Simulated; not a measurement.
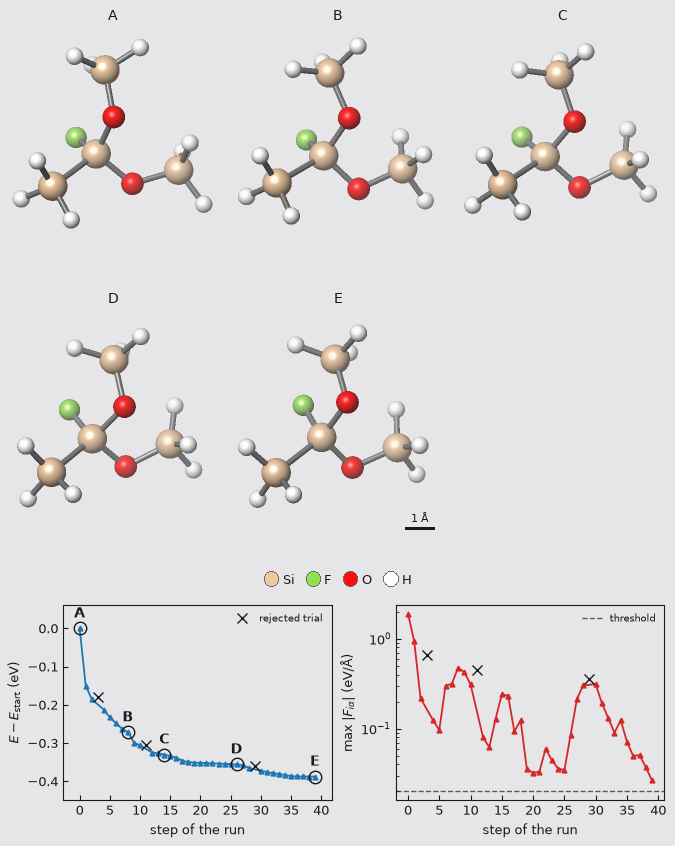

Frames of a relaxation of Si4H9O2F, marked on the history of the run. A ball-and-stick model, seen from a free direction.

The run prepares the start of a later molecular dynamics calculation, from a guessed geometry.

Theory: RKS LDA/STO-3G. (no spin polarisation; force threshold 0.02 eV/Å; at most 40 steps)

**What happens along the run?**

The relaxation stopped without meeting its thresholds, so the last structure isn't shown to be converged. It used up its limit of 40 steps. An H atom moves most after the best rigid fit: 1.16 Å. Largest moves by element: H 1.16 Å, F 0.75 Å, Si 0.42 Å, O 0.37 Å. Near-neighbour distances that change, for instance: F–Si 3.184 → 2.214 Å, F–Si 1.590 → 1.681 Å, O–Si 1.680 → 1.743 Å, O–Si 1.680 → 1.715 Å. Bond angles that change, for instance: Si–O–Si 125.0° → 105.6°, F–Si–O 109.5° → 91.7°, Si–Si–O 109.5° → 122.5°. Among other motions, groups turn about Si–Si by about 40°, O–Si by about 40°, O–Si by about 30°. The energy falls by 0.388 eV in 36 accepted moves (39 points after the start). Largest force component: 1.9 eV/Å at the start, 0.027 eV/Å at the end. The line search rejected the trial steps at points 3, 11, 29 of the run, counted from 0. The run took 2.7 min on 1 thread of Arm Neoverse V1, with other jobs on the host, peak memory 0.14 GiB. From step 0 to 8: an H atom moves most (0.67 Å), energy −0.272 eV. From step 8 to 14: an H atom moves most (0.43 Å), energy −0.058 eV. From step 14 to 26: F and H atoms move most (0.50 Å), energy −0.026 eV. From step 26 to 39: the F atom moves most (0.41 Å), energy −0.032 eV.

```tsv
step	E − E(0), eV	largest force component, eV/Å	note
0	0.0000	1.9044	
1	-0.1493	0.9339	
2	-0.1850	0.2185	
3	-0.1791	0.6658	rejected
4	-0.2123	0.1242	
5	-0.2329	0.0962	
6	-0.2476	0.3010	
7	-0.2623	0.3151	
8	-0.2718	0.4743	
9	-0.2986	0.4255	
10	-0.3058	0.3105	
12	-0.3247	0.0797	
13	-0.3265	0.0621	
15	-0.3333	0.2409	
16	-0.3378	0.2320	
18	-0.3493	0.1235	
19	-0.3509	0.0353	
21	-0.3520	0.0331	
22	-0.3528	0.0601	
24	-0.3540	0.0359	
25	-0.3547	0.0346	
27	-0.3576	0.2145	
28	-0.3642	0.3023	
30	-0.3727	0.3121	
31	-0.3752	0.1910	
33	-0.3808	0.0901	
34	-0.3831	0.1239	
36	-0.3869	0.0495	
37	-0.3872	0.0508	
39	-0.3875	0.0265
```

Limits of the set-up: STO-3G is a minimal basis, so the numbers are rough.
